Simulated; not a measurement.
# Gap series from Pt(110) / 4.75 Å vacuum / Pt(110), part 2 of 2

Wanted: the decay constant and apparent barrier from a series of gaps about Pt(110) / 4.75 Å vacuum / Pt(110).

unnamed code; plane-wave DFT, PBEsol, PAW files; density and current solved under bias between two reservoirs (Landauer), atoms on ideal sites; PAW set soft_1.

So far, I/V at the lowest positive bias, per cell (G₀): step 2 (gap of 4.75 Å) 0.133.

### Step 3. The sweep at 6.5 Å, gap 6.5 A, plane to plane

The gap changes to 6.5 Å.

The cell differs from the one that the last finished run ended in (c 63.120 → 64.870 Å).

The input, input.yaml:

```yaml
crystal:
  lattice:
    - [2.7731313745, 0.0, 0.0]
    - [0.0, 3.9218, 0.0]
    - [0.0, 0.0, 64.8701019913]
  atoms:
    - { symbol: Pt, position: [0.0, 0.0, 0.1079079543] }
    - { symbol: Pt, position: [0.5, 0.5, 0.1292824495] }
    - { symbol: Pt, position: [0.0, 0.0, 0.1506569448] }
    - { symbol: Pt, position: [0.5, 0.5, 0.17203144] }
    - { symbol: Pt, position: [0.0, 0.0, 0.1934059353] }
    - { symbol: Pt, position: [0.5, 0.5, 0.2147804306] }
    - { symbol: Pt, position: [0.0, 0.0, 0.2361549258] }
    - { symbol: Pt, position: [0.5, 0.5, 0.2575294211] }
    - { symbol: Pt, position: [0.0, 0.0, 0.2789039163] }
    - { symbol: Pt, position: [0.5, 0.5, 0.3002784116] }
    - { symbol: Pt, position: [0.0, 0.0, 0.3216529068] }
    - { symbol: Pt, position: [0.5, 0.5, 0.3430274021] }
    - { symbol: Pt, position: [0.0, 0.0, 0.3644018973] }
    - { symbol: Pt, position: [0.5, 0.5, 0.3857763926] }
    - { symbol: Pt, position: [0.0, 0.0, 0.4071508879] }
    - { symbol: Pt, position: [0.5, 0.5, 0.4285253831] }
    - { symbol: Pt, position: [0.0, 0.0, 0.4498998784] }
    - { symbol: Pt, position: [0.0, 0.0, 0.5501001216] }
    - { symbol: Pt, position: [0.5, 0.5, 0.5714746169] }
    - { symbol: Pt, position: [0.0, 0.0, 0.5928491121] }
    - { symbol: Pt, position: [0.5, 0.5, 0.6142236074] }
    - { symbol: Pt, position: [0.0, 0.0, 0.6355981027] }
    - { symbol: Pt, position: [0.5, 0.5, 0.6569725979] }
    - { symbol: Pt, position: [0.0, 0.0, 0.6783470932] }
    - { symbol: Pt, position: [0.5, 0.5, 0.6997215884] }
    - { symbol: Pt, position: [0.0, 0.0, 0.7210960837] }
    - { symbol: Pt, position: [0.5, 0.5, 0.7424705789] }
    - { symbol: Pt, position: [0.0, 0.0, 0.7638450742] }
    - { symbol: Pt, position: [0.5, 0.5, 0.7852195694] }
    - { symbol: Pt, position: [0.0, 0.0, 0.8065940647] }
    - { symbol: Pt, position: [0.5, 0.5, 0.82796856] }
    - { symbol: Pt, position: [0.0, 0.0, 0.8493430552] }
    - { symbol: Pt, position: [0.5, 0.5, 0.8707175505] }
    - { symbol: Pt, position: [0.0, 0.0, 0.8920920457] }
kpoints:
  mp_grid: { grid: [7, 5, 1] }
hamiltonian:
  xc: pbesol
  pseudopotentials: { kind: paw, paw: { folder: soft_1 }, xc_functional: pbe }
scf:
  occupations: { method: fermi_dirac, width: 0.1 }
  max_iter: 80
output:
  current_voltage:
    leads: [[7, 9], [24, 26]]
    bias: [0.6]
    kmesh: [16, 12]
    de: 0.036
    electrode_ends: [16, 17]
  write_potential: true
  write_density: true
  volumetric_format: npy
```

Started as:

```
$ dft run input.yaml --threads 4 --pin off --max-ram 15360MiB --backend cpu --events-out ev --progress --plain --runs-dir out
```

Numbers of over 12 decimals in the logs are rounded to 6 here.

Log:

```text
[...]
Crystal: 34 atoms, lattice volume = 705.506 Å³
Basis set: ecut = 420 eV, 13797 PW (Γ)
Bands: 368, of which v1, the nominal top of the filled ones, is band 306 counted from 1 (305 counted from 0)
Symmetry: 8 space group operations
[...]
k-points: 12 of 35
[...]
k-point 2: bands = [... 302 lower, 14.9333, 14.9333, 15.0805, 15.0805, 15.0939, 15.0939, 15.1501, 15.1523, ... 58 higher]
  k-point 11: bands = [... 302 lower, 15.4564, 15.4580, 15.5925, 15.5925, 15.6156, 15.6162, 15.8488, 15.8494, ... 58 higher]
--- Current–voltage curve ---
[...]
electrodes : end at 29.19 and 35.69 Å
  density    : 385 bands, filled at a thermal energy of 1.000e-1 eV; current at 300 K
[...]
At 0 V the conductance is 3.9576e-7 S, 3.6390e12 S/m².
[key lines of the parts left out:]
SCF converged after 13 iterations
Free energy (F): -421097.354242 eV
Fermi energy:    15.375319 eV
```

Wall time 24 min (4 threads of Arm Neoverse V2, shared host); peak memory 7.3 GiB.

Numbers from this step:

```
free energy                               : -421097.3542 eV
energy at zero smearing                   : -421096.3771 eV
Fermi energy                              : 15.38 eV
conductance at 0 V                        : 3.64e12 S/m²
conductance at 0 V per cell               : 0.005108 G₀
current at 0.6 V                          : 1.45e-7 A
voltage drop at 0.6 V                     : 0.5993 V
I/V at the lowest positive bias, per cell : 0.003121 G₀
```

Cell area 10.876 Å². Current through one cell, I against bias:

| bias (V) | current through one cell, I (nA) |
| --- | --- |
| 0.000 | 0 |
| 0.600 | 145 |

I/V at 0.6 V is 0.003121 G0 per cell, against 0.1333 at 4.75 Å. The conductance at 0 V is 1.6 times that: the 0 V transmission averaged over ±0.3 eV is 0.0045; the step from there to 0.0031 is the change of the transmission under bias.

### Step 4. The sweep at 3.25 Å, gap 3.25 A, plane to plane

The gap changes to 3.25 Å.

The cell differs from the one that the last finished run ended in (c 64.870 → 61.620 Å).

The input, input.yaml:

```yaml
crystal:
  lattice:
    - [2.7731313745, 0.0, 0.0]
    - [0.0, 3.9218, 0.0]
    - [0.0, 0.0, 61.6201019913]
  atoms:
    - { symbol: Pt, position: [0.0, 0.0, 0.1135992927] }
    - { symbol: Pt, position: [0.5, 0.5, 0.1361011328] }
    - { symbol: Pt, position: [0.0, 0.0, 0.158602973] }
    - { symbol: Pt, position: [0.5, 0.5, 0.1811048132] }
    - { symbol: Pt, position: [0.0, 0.0, 0.2036066534] }
    - { symbol: Pt, position: [0.5, 0.5, 0.2261084936] }
    - { symbol: Pt, position: [0.0, 0.0, 0.2486103338] }
    - { symbol: Pt, position: [0.5, 0.5, 0.271112174] }
    - { symbol: Pt, position: [0.0, 0.0, 0.2936140141] }
    - { symbol: Pt, position: [0.5, 0.5, 0.3161158543] }
    - { symbol: Pt, position: [0.0, 0.0, 0.3386176945] }
    - { symbol: Pt, position: [0.5, 0.5, 0.3611195347] }
    - { symbol: Pt, position: [0.0, 0.0, 0.3836213749] }
    - { symbol: Pt, position: [0.5, 0.5, 0.4061232151] }
    - { symbol: Pt, position: [0.0, 0.0, 0.4286250553] }
    - { symbol: Pt, position: [0.5, 0.5, 0.4511268954] }
    - { symbol: Pt, position: [0.0, 0.0, 0.4736287356] }
    - { symbol: Pt, position: [0.0, 0.0, 0.5263712644] }
    - { symbol: Pt, position: [0.5, 0.5, 0.5488731046] }
    - { symbol: Pt, position: [0.0, 0.0, 0.5713749447] }
    - { symbol: Pt, position: [0.5, 0.5, 0.5938767849] }
    - { symbol: Pt, position: [0.0, 0.0, 0.6163786251] }
    - { symbol: Pt, position: [0.5, 0.5, 0.6388804653] }
    - { symbol: Pt, position: [0.0, 0.0, 0.6613823055] }
    - { symbol: Pt, position: [0.5, 0.5, 0.6838841457] }
    - { symbol: Pt, position: [0.0, 0.0, 0.7063859859] }
    - { symbol: Pt, position: [0.5, 0.5, 0.728887826] }
    - { symbol: Pt, position: [0.0, 0.0, 0.7513896662] }
    - { symbol: Pt, position: [0.5, 0.5, 0.7738915064] }
    - { symbol: Pt, position: [0.0, 0.0, 0.7963933466] }
    - { symbol: Pt, position: [0.5, 0.5, 0.8188951868] }
    - { symbol: Pt, position: [0.0, 0.0, 0.841397027] }
    - { symbol: Pt, position: [0.5, 0.5, 0.8638988672] }
    - { symbol: Pt, position: [0.0, 0.0, 0.8864007073] }
kpoints:
  mp_grid: { grid: [7, 5, 1] }
hamiltonian:
  xc: pbesol
  pseudopotentials: { kind: paw, paw: { folder: soft_1 }, xc_functional: pbe }
scf:
  occupations: { method: fermi_dirac, width: 0.1 }
  max_iter: 80
output:
  current_voltage:
    leads: [[7, 9], [24, 26]]
    bias: [0.6]
    kmesh: [16, 12]
    de: 0.036
    electrode_ends: [16, 17]
  write_potential: true
  write_density: true
  volumetric_format: npy
```

Log:

```text
[...]
Crystal: 34 atoms, lattice volume = 670.160 Å³
Basis set: ecut = 420 eV, 13069 PW (Γ)
Bands: 368, of which v1, the nominal top of the filled ones, is band 306 counted from 1 (305 counted from 0)
Symmetry: 8 space group operations
[...]
k-points: 12 of 35
[...]
k-point 2: bands = [... 302 lower, 16.0161, 16.0374, 16.1181, 16.1403, 16.1617, 16.1622, 16.1775, 16.2162, ... 58 higher]
  k-point 11: bands = [... 302 lower, 16.5035, 16.6271, 16.6709, 16.6716, 16.6785, 16.7953, 16.8908, 16.9797, ... 58 higher]
--- Current–voltage curve ---
[...]
electrodes : end at 29.19 and 32.44 Å
  density    : 382 bands, filled at a thermal energy of 1.000e-1 eV; current at 300 K
[...]
At 0 V the conductance is 7.3709e-5 S, 6.7774e14 S/m².
[key lines of the parts left out:]
SCF converged after 13 iterations
Free energy (F): -421098.189714 eV
Fermi energy:    16.456376 eV
```

Wall time 23 min (4 threads); peak memory 7 GiB.

Numbers from this step:

```
free energy                               : -421098.1897 eV
energy at zero smearing                   : -421097.2199 eV
Fermi energy                              : 16.46 eV
conductance at 0 V                        : 6.78e14 S/m²
conductance at 0 V per cell               : 0.9513 G₀
current at 0.6 V                          : 3.43e-5 A
voltage drop at 0.6 V                     : 0.4933 V
I/V at the lowest positive bias, per cell : 0.7367 G₀
```

Cell area 10.876 Å². The current through one cell, I by bias:

| bias (V) | current through one cell, I (μA) |
| --- | --- |
| 0.000 | 0 |
| 0.600 | 34.3 |

I/V at 0.6 V is 0.7367 G0 per cell, against 0.003121 at 6.5 Å. The conductance at 0 V is 1.3 times that: the 0 V transmission averaged over ±0.3 eV is 0.92; the step from there to 0.74 is the change of the transmission under bias.

By hand for the two widest gaps: β = ln(0.133/0.00312) / (6.5 − 4.75) Å = 2.15 Å⁻¹, and ħ²β²/8m = 0.9525 eV Å² × β² = 4.38 eV.

### Step 5. Cost and result by level

Times are for 4 threads of Arm Neoverse V2, shared host. Results by setting:

| no. | gap (A, plane to plane) | I/V at the lowest positive bias, per cell (G₀) | current at 0.6 V (A) | time | memory (GiB) |
| --- | --- | --- | --- | --- | --- |
| 1 | 3.25 | 0.7367 | 3.43e-5 | 23 min | 7.0 |
| 2 | 4.75 | 0.1333 | 6.20e-6 | 21 min | 8.0 |
| 3 | 6.5 | 0.003121 | 1.45e-7 | 24 min | 7.3 |

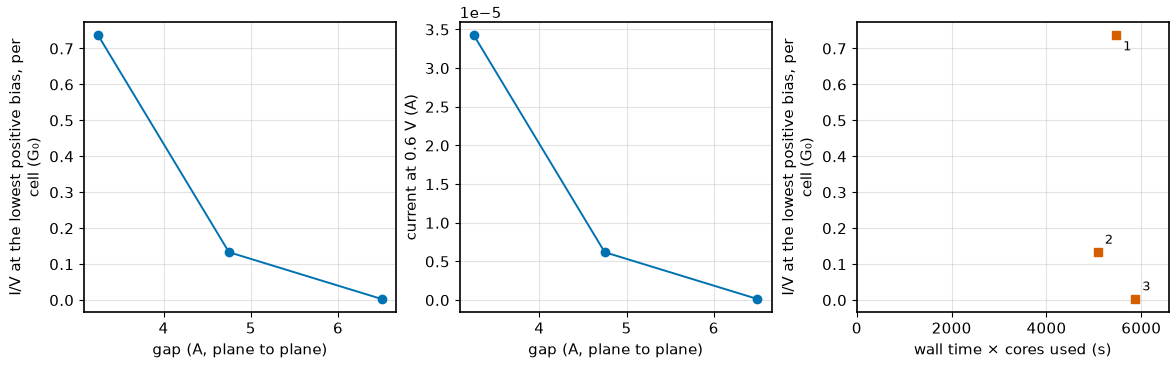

The series as plots; the last panel sets the first result against cost, with the runs numbered as in the table.

The runs together. The transmission per spin at 0 V, zone mean by energy, zero at the Fermi level:

| energy (eV) | 3.25 | 4.75 | 6.5 |
| --- | --- | --- | --- |
| -0.288 | 1.15 | 0.224 | 0.00387 |
| -0.252 | 1.16 | 0.235 | 0.00403 |
| -0.216 | 1.13 | 0.237 | 0.00417 |
| -0.180 | 1.11 | 0.231 | 0.00424 |
| -0.144 | 1.09 | 0.234 | 0.00440 |
| -0.108 | 1.01 | 0.213 | 0.00424 |
| -0.072 | 1.03 | 0.217 | 0.00419 |
| -0.036 | 0.990 | 0.209 | 0.0119 |
| 0.000 | 0.962 | 0.204 | 0.00405 |
| 0.036 | 0.900 | 0.204 | 0.00406 |
| 0.072 | 0.878 | 0.166 | 0.00330 |
| 0.108 | 0.798 | 0.167 | 0.00337 |
| 0.144 | 0.742 | 0.180 | 0.00347 |
| 0.180 | 0.717 | 0.137 | 0.00765 |
| 0.216 | 0.699 | 0.136 | 0.00325 |
| 0.252 | 0.659 | 0.135 | 0.00340 |
| 0.288 | 0.642 | 0.130 | 0.00329 |

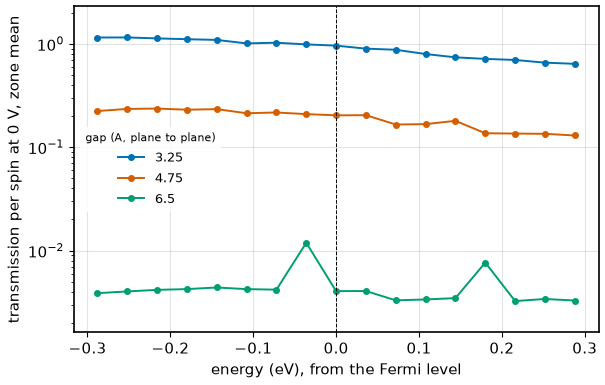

Transmission per spin at 0 V, zone mean against energy.

### Step 6. What came out

```
I/V at 0.6 V, gap 3.25 Å                      : 0.7367 G0 per cell
I/V at 0.6 V, gap 4.75 Å                      : 0.1333 G0 per cell
I/V at 0.6 V, gap 6.5 Å                       : 0.003121 G0 per cell
decay constant β over all gaps                : 1.69 Å⁻¹
decay constant β between the two widest gaps  : 2.15 Å⁻¹
apparent barrier ħ²β²/8m from the widest gaps : 4.38 eV
```

What this shows: Between the two widest gaps the current (at 0.6 V) falls by a factor of 8.5 per ångström (β = 2.1 Å⁻¹), an apparent barrier of 4.4 eV. The gaps are counted from plane to plane of nuclei. Over all gaps β is 1.7 Å⁻¹, lower, since the current saturates towards contact (0.74 G0 per cell at 3.25 Å). An apparent barrier under the work function is expected while the two surface potentials overlap. The conductance at 0 V is 1.3 times I/V at 3.25 Å, 1.5 times I/V at 4.75 Å and 1.6 times I/V at 6.5 Å. At 6.5 Å the 0 V transmission averaged over ±0.3 eV is 0.0045; the step from there to 0.0031 is the change of the transmission under bias. The decay is taken from the current. At 0.6 V the share of the bias that falls between the cuts in the two leads rises from 82 % at 3.25 Å to 99.9 % at 6.5 Å. On every other k-point the current at 6.5 Å differs by up to 0.61 % (at 0.6 V), a sign, though no proof, that the mesh serves. Spin-orbit coupling is left out, which matters for Pt.

[Logs are printed without paths, hosts, clocks, repeated set-up lines and the standing remarks that a program may print on its own settings, such as how far it seeks lower states.]

[Hosts, paths, dates, database ids (printed as entryN), source tags and the programs' standing remarks are cut or masked in the printed files.]
